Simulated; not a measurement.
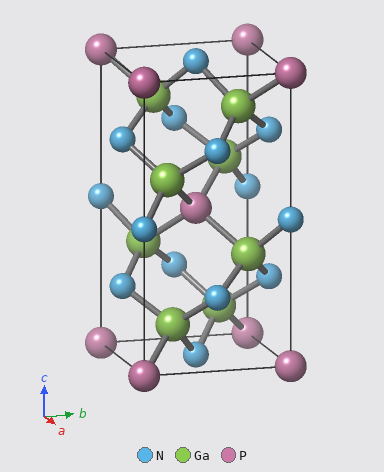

Shown here is a ball-and-stick view of the crystal, taken from a general direction. One conventional unit cell is framed, with atoms on its boundary repeated.

Ga4PN3, space group I-42m (No. 121), a = 4.76 Å, b = 4.76 Å, c = 9.38 Å, α = 90.00°, β = 90.00°, γ = 90.00°.

The numbers come from an electronic-structure code, difference of finished runs, DFT, HSE06, plane waves, PAW, using a plane-wave cutoff of 420 eV.

Predict the gap.

Answer. A semiconductor at this level, with a gap of 1.74 eV.

The structure was taken from a structure type filled with these elements by a generator (whether the compound takes this form wasn't checked). Earlier steps of the study may have refined or changed the cell and positions. It was run through an electronic-structure code as a DFT input.
